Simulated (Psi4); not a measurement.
**SiHCl2O2 (SMILES [O][Si](O)(Cl)Cl): a chain of runs**

Aim: a structure relaxation (doublet SiHCl2O2, U-wB97X-D/def2-SVPD), then the energy (singlet [SiHCl2O2]+, wB97X-D/def2-SVPD), then a structure relaxation (singlet [SiHCl2O2]+, wB97X-D/def2-SVPD), then the energy (singlet [SiHCl2O2]−, wB97X-D/def2-SVPD), then a geometry optimisation (singlet [SiHCl2O2]−, wB97X-D/def2-SVPD) of Cl2HO2Si. 

Program for the calculation: Psi4 1.11.

## Step 1: Starting point

SiHCl2O2 has 6 atoms, charge 0, and is taken as a doublet. As SMILES, `[O][Si](O)(Cl)Cl`. The shape is that of a PBE0-D4/def2-TZVP optimisation. This is one conformer, not always the lowest. The run starts from this shape.

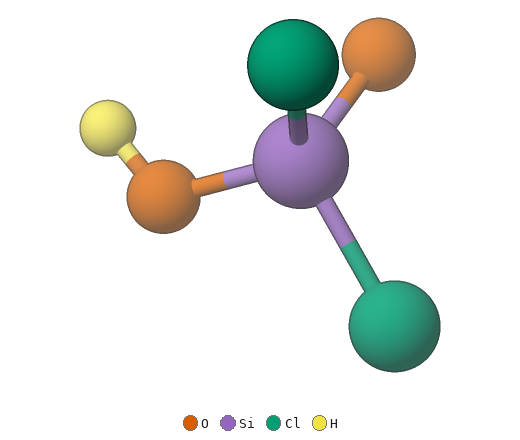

Viewed from a chosen angle; oxygen orange, silicon purple, chlorine teal, hydrogen yellow.

## Step 2: A geometry optimisation at U-wB97X-D/def2-SVPD (density fitting) (run 1)

Input file cl2ho2si.xyz:

```xyz
6
Cl2HO2Si
O     -1.226100     0.180900     1.211600
Si    -0.270900     0.041200    -0.123700
O      1.051900    -0.855800     0.114900
Cl    -1.218400    -0.789200    -1.696000
Cl     0.111400     2.012000    -0.434200
H      1.594100    -0.653200     0.881200
```

Input file job.py:

```python
import psi4

psi4.set_memory(1600000000)
psi4.set_num_threads(1)
psi4.core.set_output_file('cl2ho2si.out', False)

with open('cl2ho2si.xyz') as f:
    atoms = ''.join(f.readlines()[2:])
mol = psi4.geometry('0 2\n' + atoms + 'symmetry c1')

psi4.set_options({
    'basis': 'def2-SVPD',
    'reference': 'uks',
})

energy_value, wavefunction = psi4.optimize('wb97x-d', molecule=mol, return_wfn=True)
print(f'total energy {energy_value:.8f} hartree = {energy_value * 27.211386:.5f} eV')
print(mol.to_string(dtype='xyz', units='Angstrom'))
```

Run with:

```sh
$ python job.py
```

cl2ho2si.out:

```text
gradient() will perform analytic gradient computation.

   => Loading Basis Set <=

    Name: DEF2-SVPD
    Role: ORBITAL
    Keyword: BASIS

   => WB97X-D: Empirical Dispersion <=

    Chai and Head-Gordon Dispersion Correction

        s6 =       1.000000

         ---------------------------------------------------------
                                   SCF
                              UKS Reference
                        1 Threads,   1525 MiB Core
         ---------------------------------------------------------

  ==> Geometry <==

    Molecular point group: c1
    Full point group: C1

    Geometry (in Angstrom), charge = 0, multiplicity = 2:

       Center              X                  Y                   Z               Mass
    ------------   -----------------  -----------------  -----------------  -----------------
         O           -0.863496833034    -0.067046806175     1.638191328959    15.994914619570
         SI           0.091703166966    -0.206746806175     0.302891328959    27.976926534650
         O            1.414503166966    -1.103746806175     0.541491328959    15.994914619570
         CL          -0.855796833034    -1.037146806175    -1.269408671041    34.968852682000
         CL           0.474003166966     1.764053193825    -0.007608671041    34.968852682000
         H            1.956703166966    -0.901146806175     1.307791328959     1.007825032230

  Running in c1 symmetry.

  Rotational constants: A =      0.10542  B =      0.06546  C =      0.05655 [cm^-1]
  Rotational constants: A =   3160.53069  B =   1962.47291  C =   1695.44080 [MHz]
  Nuclear repulsion =  366.858493986013968

  Charge       = 0
  Multiplicity = 2
  Electrons    = 65
  Nalpha       = 33
  Nbeta        = 32

  ==> Algorithm <==

  SCF Algorithm Type is DF.
  DIIS enabled.
  MOM disabled.
  Fractional occupation disabled.
  Guess Type is SAD.
  Energy threshold   = 1.00e-08
  Density threshold  = 1.00e-08
  Integral threshold = 1.00e-12

  ==> Primary Basis <==

  Basis Set: DEF2-SVPD
    Blend: DEF2-SVPD
    Number of shells: 54
    Number of basis functions: 132
    Number of Cartesian functions: 142
    Spherical Harmonics?: true
    Max angular momentum: 2

  ==> DFT Potential <==

   => LibXC <=

    Version 7.1.2

   => Composite Functional: WB97X-D <=

    wB97X-D Hyb-GGA Exchange-Correlation Functional

    Deriv               =              1
    GGA                 =           TRUE
    Meta                =          FALSE

    Exchange Hybrid     =           TRUE
    MP2 Hybrid          =          FALSE

   => Exchange-Correlation Functionals <=

    1.0000   wB97X-D range-separated functional

   => Exact (HF) Exchange <=

    0.7780            HF,LR [omega = 0.2000]
    0.2220               HF

   => LibXC Density Thresholds  <==

    XC_HYB_GGA_XC_WB97X_D:  1.00E-14

   => Molecular Quadrature <=

    Radial Scheme          =       TREUTLER
    Pruning Scheme         =           NONE
    Nuclear Scheme         =       TREUTLER

    Blocking Scheme        =         OCTREE
    BS radius alpha        =              1
    Pruning alpha          =              1
    Radial Points          =             75
    Spherical Points       =            302
    Total Points           =         130004
    Total Blocks           =           1048
    Max Points             =            256
    Max Functions          =            128
    Weights Tolerance      =       1.00E-15

   => Loading Basis Set <=

    Name: (DEF2-SVPD AUX)
    Role: JKFIT
    Keyword: DF_BASIS_SCF

  ==> Integral Setup <==

  DFHelper Memory: AOs need 0.220 GiB; user supplied 0.712 GiB.
  SCF_SUBTYPE=INCORE selected. In-core MEM_DF algorithm will be used.
  Using in-core AOs.

  ==> MemDFJK: Density-Fitted J/K Matrices <==

    J tasked:                   Yes
    K tasked:                   Yes
    wK tasked:                  Yes
    Omega:                2.000E-01
    Memory [MiB]:               729
    Algorithm:                 Core
    Schwarz Cutoff:           1E-12
    Mask sparsity (%):       1.2856
    Fitting Condition:        1E-10

   => Auxiliary Basis Set <=

  Basis Set: (DEF2-SVPD AUX)
    Blend: DEF2-UNIVERSAL-JKFIT
    Number of shells: 170
    Number of basis functions: 556
    Number of Cartesian functions: 671
    Spherical Harmonics?: true
    Max angular momentum: 4

  Cached 100.0% of DFT collocation blocks in 0.405 [GiB].

  Minimum eigenvalue in the overlap matrix is 4.1923221711E-04.
  Reciprocal condition number of the overlap matrix is 5.0784123856E-05.
    Using symmetric orthogonalization.

  ==> Pre-Iterations <==

  SCF Guess: Superposition of Atomic Densities via on-the-fly atomic UHF (no occupation information).

   -------------------------
    Irrep   Nso     Nmo
   -------------------------
     A        132     132
   -------------------------
    Total     132     132
   -------------------------

  ==> Iterations <==

                           Total Energy        Delta E     RMS |[F,P]|

[... 2 lines left out ...]
   @DF-UKS iter   2: -1358.91773059720981    1.09729e+00   1.37925e-02 ADIIS/DIIS
[... 4 lines left out ...]
   @DF-UKS iter   7: -1360.51787700010391   -2.26559e-03   1.23250e-04 ADIIS/DIIS
[... 4 lines left out ...]
   @DF-UKS iter  12: -1360.51833801740645   -4.96345e-05   1.30052e-05 DIIS
[... 4 lines left out ...]
   @DF-UKS iter  17: -1360.51861552101855   -1.73177e-06   1.65970e-06 DIIS
[... 4 lines left out ...]
   @DF-UKS iter  22: -1360.51861692068110   -4.59318e-09   9.85038e-08 DIIS
[... 12 lines left out ...]
   @Spin Contamination Metric:   4.064544608E-03
[... 41 lines left out ...]
    Final Occupation by Irrep:
[... 13 lines left out ...]
    DFT Exchange-Correlation Energy =     -68.9105710206564197
[... 27 lines left out ...]
 Dipole Y            :          1.5028276           -1.5203648           -0.0175372
[... 133 lines left out ...]
	   Step    Total Energy     Delta E     Max Force     RMS Force      Max Disp      RMS Disp   ~
[... 146 lines left out ...]
   @DF-UKS iter   1: -1360.51946689944862   -4.75050e-02   1.49921e-04 ADIIS/DIIS
[... 4 lines left out ...]
   @DF-UKS iter   6: -1360.51968679776019   -1.79354e-07   8.74711e-07 DIIS
[... 4 lines left out ...]
   @DF-UKS iter  11: -1360.51968687604062   -2.38424e-09   7.75057e-08 DIIS
[... 4 lines left out ...]
   @DF-UKS iter  16: -1360.51968688452871   -2.33285e-09   1.81757e-08 DIIS
[... 12 lines left out ...]
   @S^2 Observed:                7.540679362E-01
[... 14 lines left out ...]
    Nuclear Repulsion Energy =            363.5770880437617620
[... 4 lines left out ...]
    VV10 Nonlocal Energy =                  0.0000000000000000
[... 70 lines left out ...]
    Weights Tolerance      =       1.00E-15
[... 131 lines left out ...]
    Weights Tolerance      =       1.00E-15
[... 42 lines left out ...]
   @DF-UKS iter   3: -1360.51974999371214   -6.08327e-06   3.94875e-06 DIIS
[... 4 lines left out ...]
   @DF-UKS iter   8: -1360.51975084925198   -3.89082e-08   3.23310e-07 DIIS
[... 4 lines left out ...]
   @DF-UKS iter  13: -1360.51975085914137   -1.14369e-10   2.75674e-08 DIIS
[... 12 lines left out ...]
   @Spin Contamination Metric:   4.052735224E-03
[... 5 lines left out ...]
    Final Occupation by Irrep:
[... 13 lines left out ...]
    DFT Exchange-Correlation Energy =     -68.8836224619526973
[... 27 lines left out ...]
 Dipole Y            :          1.5130354           -1.5447945           -0.0317592
[... 101 lines left out ...]
	   Step    Total Energy     Delta E     Max Force     RMS Force      Max Disp      RMS Disp
[... 97 lines left out ...]
   @DF-UKS iter   1: -1360.51975324817522   -7.40096e-04   4.51386e-06 DIIS
[... 4 lines left out ...]
   @DF-UKS iter   6: -1360.51975388269739   -3.61129e-08   3.49025e-07 DIIS
[... 4 lines left out ...]
   @DF-UKS iter  11: -1360.51975389887048   -3.06954e-11   1.41491e-08 DIIS
[... 12 lines left out ...]
   @Spin Contamination Metric:   4.041614793E-03
[... 5 lines left out ...]
    Final Occupation by Irrep:
[... 13 lines left out ...]
    DFT Exchange-Correlation Energy =     -68.8832733252378375
[... 27 lines left out ...]
 Dipole Y            :          1.5153116           -1.5439150           -0.0286034
[... 101 lines left out ...]
	   Step    Total Energy     Delta E     Max Force     RMS Force      Max Disp      RMS Disp
[... 97 lines left out ...]
   @DF-UKS iter   1: -1360.51975362400026   -4.29969e-05   6.03842e-06 DIIS
[... 4 lines left out ...]
   @DF-UKS iter   6: -1360.51975469331001   -6.82999e-08   4.31389e-07 DIIS
[... 4 lines left out ...]
   @DF-UKS iter  11: -1360.51975472339041   -2.18279e-11   1.26182e-08 DIIS
[... 12 lines left out ...]
   @Spin Contamination Metric:   4.025715137E-03
[... 41 lines left out ...]
    Final Occupation by Irrep:
[... 13 lines left out ...]
    DFT Exchange-Correlation Energy =     -68.8832899126077649
    Empirical Dispersion Energy =          -0.0014432388244007
    VV10 Nonlocal Energy =                  0.0000000000000000
    Total Energy =                      -1360.5197547234931790

  UHF NO Occupations:
  HONO-2 :   31  A 1.9994116
  HONO-1 :   32  A 1.9993610
  HONO-0 :   33  A 1.0000000
  LUNO+0 :   34  A 0.0006390
  LUNO+1 :   35  A 0.0005884
  LUNO+2 :   36  A 0.0004482
  LUNO+3 :   37  A 0.0003219

Computation Completed

Properties will be evaluated at   0.000000,   0.000000,   0.000000 [a0]

Properties computed using the SCF density matrix

 Multipole Moments:

 ------------------------------------------------------------------------------------
     Multipole            Electronic (a.u.)      Nuclear  (a.u.)        Total (a.u.)
 ------------------------------------------------------------------------------------

 L = 1.  Multiply by 2.5417464519 to convert [e a0] to [Debye]
 Dipole X            :         -1.5803320            2.2154407            0.6351087
 Dipole Y            :          1.5188023           -1.5419394           -0.0231371
 Dipole Z            :         -2.1717474            2.4302455            0.2584981
 Magnitude           :                                                    0.6860902

 ------------------------------------------------------------------------------------

	total time  =         15 seconds =       0.25 minutes

         ------------------------------------------------------------
                                   SCF GRAD
         ------------------------------------------------------------

  ==> Geometry <==

    Molecular point group: c1
    Full point group: C1

    Geometry (in Angstrom), charge = 0, multiplicity = 2:

       Center              X                  Y                   Z               Mass
    ------------   -----------------  -----------------  -----------------  -----------------
         O           -0.890487390548    -0.072794586115     1.657444116913    15.994914619570
         SI           0.090566770001    -0.204604731317     0.306917039005    27.976926534650
         O            1.429852902832    -1.111354368096     0.553715902653    15.994914619570
         CL          -0.861864126465    -1.050116446276    -1.281238862101    34.968852682000
         CL           0.485325674293     1.781942141779    -0.013449855947    34.968852682000
         H            1.990655530864    -0.919338128288     1.309620055688     1.007825032230

  Nuclear repulsion =  362.663750818975302

   => Molecular Quadrature <=

    Radial Scheme          =       TREUTLER
    Pruning Scheme         =           NONE
    Nuclear Scheme         =       TREUTLER

    Blocking Scheme        =         OCTREE
    BS radius alpha        =              1
    Pruning alpha          =              1
    Radial Points          =             75
    Spherical Points       =            302
    Total Points           =         130044
    Total Blocks           =           1054
    Max Points             =            256
    Max Functions          =            128
    Weights Tolerance      =       1.00E-15

  -Total Gradient:
     Atom            X                  Y                   Z
    ------   -----------------  -----------------  -----------------
       1        0.000103551859    -0.000053280812     0.000046616043
       2        0.000261791606    -0.000209309585     0.000096090663
       3        0.000167694345     0.000030241668    -0.000118628654
       4        0.000258735116    -0.000181250519    -0.000037875231
       5        0.000179403357    -0.000041852112    -0.000073538473
       6        0.000137685988    -0.000061659035     0.000185006095

	total time  =          5 seconds =       0.08 minutes

    			-----------------------------------------

    			 OPTKING 3.0: for geometry optimizations

    			        with contributions from

    			-----------------------------------------

	                            ===> Fragment 1 <==

	 Z (Atomic Numbers)          Masses                          Geom
	       8.000000            15.994915         -1.68277729 -0.13756183  3.13211545
	      14.000000            27.976927          0.17114639 -0.38664691  0.57998915
	       8.000000            15.994915          2.70203039 -2.10015538  1.04637141
	      17.000000            34.968853         -1.62868716 -1.98443248 -2.42119055
	      17.000000            34.968853          0.91713261  3.36738262 -0.02541654
	       1.000000             1.007825          3.76179376 -1.73729728  2.47482323

	 - Coordinate -           - BOHR/RAD -       - ANG/DEG -
	 R(1,2)           =         3.164242           1.674445
	 R(2,3)           =         3.091763           1.636090
	 R(2,4)           =         3.846999           2.035744
[... 11 lines of this table left out ...]
	 D(5,2,3,6)       =         1.077485          61.735316

	        --- Internal Coordinate Step in ANG or DEG, aJ/ANG or AJ/DEG ---
	-------------------------------------------------------------------------------
	           Coordinate      Previous         Force          Change          New
	           ----------      --------        ------          ------        ------
	               R(1,2)       1.67444       -0.00070       -0.00001       1.67443
	               R(2,3)       1.63609        0.00081        0.00003       1.63612
	               R(2,4)       2.03574       -0.00030        0.00004       2.03579
[... 11 lines of this table left out ...]
	           D(5,2,3,6)      61.73532       -0.00001       -0.25600      61.47931
	-------------------------------------------------------------------------------

	                                 ==> Convergence Check <==

	Measures of convergence in internal coordinates in au.

	Criteria marked as inactive (o), active & met (*), and active & unmet ( ).

	----------------------------------------------------------------------------------------------
	   Step    Total Energy     Delta E     Max Force     RMS Force      Max Disp      RMS Disp
	----------------------------------------------------------------------------------------------
	  Convergence Criteria     1.00e-06 *    3.00e-04 *             o    1.20e-03 *             o
	----------------------------------------------------------------------------------------------
	     5   -1360.51975472   -8.24e-07 *    9.89e-05 *    5.75e-05 o    5.33e-03      2.13e-03 o  ~
	----------------------------------------------------------------------------------------------

Next Geometry in Ang
	Fragment 1 (Ang)

	    O  -0.8915808870  -0.0735851466   1.6569257407
	   Si   0.0904304181  -0.2045250038   0.3070245582
	    O   1.4291914261  -1.1118343990   0.5547817728
	   Cl  -0.8623679305  -1.0497817254  -1.2811003772
	   Cl   0.4864181847   1.7814902115  -0.0133301261
	    H   1.9919581495  -0.9180300550   1.3087068278

    Final optimized geometry and variables:
    Molecular point group: c1
    Full point group: C1

    Geometry (in Angstrom), charge = 0, multiplicity = 2:

    O           -0.890487390548    -0.072794586115     1.657444116913
    SI           0.090566770001    -0.204604731317     0.306917039005
    O            1.429852902832    -1.111354368096     0.553715902653
    CL          -0.861864126465    -1.050116446276    -1.281238862101
    CL           0.485325674293     1.781942141779    -0.013449855947
    H            1.990655530864    -0.919338128288     1.309620055688

[set-up sections that repeat, and orbital energies of the middle runs, are left out above]
```

Standard output:

```text
Some dependencies such as QCElemental have not yet finished migration to pydantic v2. If issues are encountered please downgrade pydantic or upgrade QCElemental as appropriate
	Previous geometry is closer to target in internal coordinates, so using that one.

	Best geometry has RMS(Delta(q)) = 3.67e-07

Optimizer: Optimization complete!
total energy -1360.51975472 hartree = -37021.62821 eV
6
0 2 Cl2HO2Si
O                    -0.890487390548    -0.072794586115     1.657444116913
Si                    0.090566770001    -0.204604731317     0.306917039005
O                     1.429852902832    -1.111354368096     0.553715902653
Cl                   -0.861864126465    -1.050116446276    -1.281238862101
Cl                    0.485325674293     1.781942141779    -0.013449855947
H                     1.990655530864    -0.919338128288     1.309620055688
```

Wall time 1.9 min (1 thread of Intel Xeon Platinum 8375C at 2.90GHz (Ice Lake), shared host); peak memory 0.95 GiB.

Steps, from the record of the run:

| step | energy from the first frame kept (eV) | largest force (eV/Å) |
| --- | --- | --- |
| 0 | 0.0000 | 0.8070 |
| 1 | -0.0291 | 0.2058 |
| 2 | -0.0309 | 0.0308 |
| 3 | -0.0309 | 0.0205 |
| 4 | -0.0310 | 0.0179 |

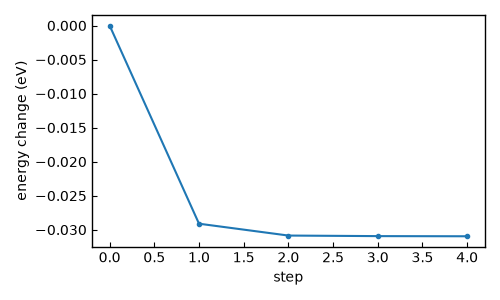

Energy along the run.

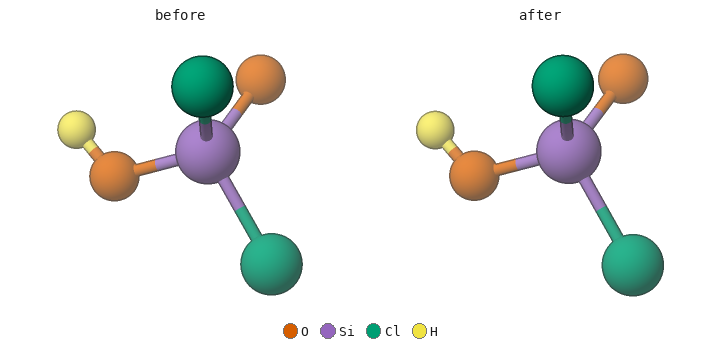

Before and after, at one scale.

After the run. Bond lengths: O1–Si2 1.674 Å, Si2–O3 1.636 Å, Si2–Cl4 2.036 Å, Si2–Cl5 2.051 Å, O3–H6 0.961 Å. Angles: O1–Si2–O3 113.7°, O1–Si2–Cl4 112.8°, O1–Si2–Cl5 99.4°, O3–Si2–Cl4 105.7°, O3–Si2–Cl5 113.8°, Cl4–Si2–Cl5 111.7°, Si2–O3–H6 119.1°.

## Step 3: The singlet cation: the energy at wB97X-D/def2-SVPD (density fitting) (run 2)

Input file input.in:

```
memory 1600 mb

molecule m {
  1 1
  O     -2.36799880     0.33098931     2.32597507
  Si    -0.51407354     0.08190451    -0.22615108
  O      2.01681021    -1.63160465     0.24023143
  Cl    -2.31390728    -1.51588161    -3.22733097
  Cl     0.23191286     3.83593427    -0.83155697
  H      3.07657240    -1.26874511     1.66868297
  units bohr
  symmetry c1
}

set {
  basis def2-SVPD
}

e_tot, wfn = energy('wb97x-d', return_wfn=True)
```

Run with:

```sh
$ psi4 -n 1 input.in input.out
```

input.out (excerpt; [...] marks lines left out):

```text
[...]
  Running in c1 symmetry.
[...]
  Nuclear repulsion =  362.663712056662519
[...]
  Multiplicity = 1
[...]
  Nalpha       = 32
  Nbeta        = 32
[...]
    Number of basis functions: 132
[...]
   @DF-RKS iter   1: -1359.46752923407485    5.34703e-01   7.62374e-03 DIIS/ADIIS
[...]
   @DF-RKS iter  23: -1360.03247388293926   -9.01739e-07   6.78883e-07 DIIS
[...]
  @DF-RKS Final Energy: -1360.03247388293926
   => Energetics <=
    Nuclear Repulsion Energy =            362.6637120566625185
    One-Electron Energy =               -2585.3917221771007462
    Two-Electron Energy =                 931.3296020434810316
    DFT Exchange-Correlation Energy =     -68.6326225666398102
    Empirical Dispersion Energy =          -0.0014432393422182
    VV10 Nonlocal Energy =                  0.0000000000000000
    Total Energy =                      -1360.0324738829394846
[...]
```

It took 16 s on 1 thread of Intel Xeon Platinum 8375C at 2.90GHz (Ice Lake), shared host; peak memory 0.86 GiB.

[end of part 1 of 3]
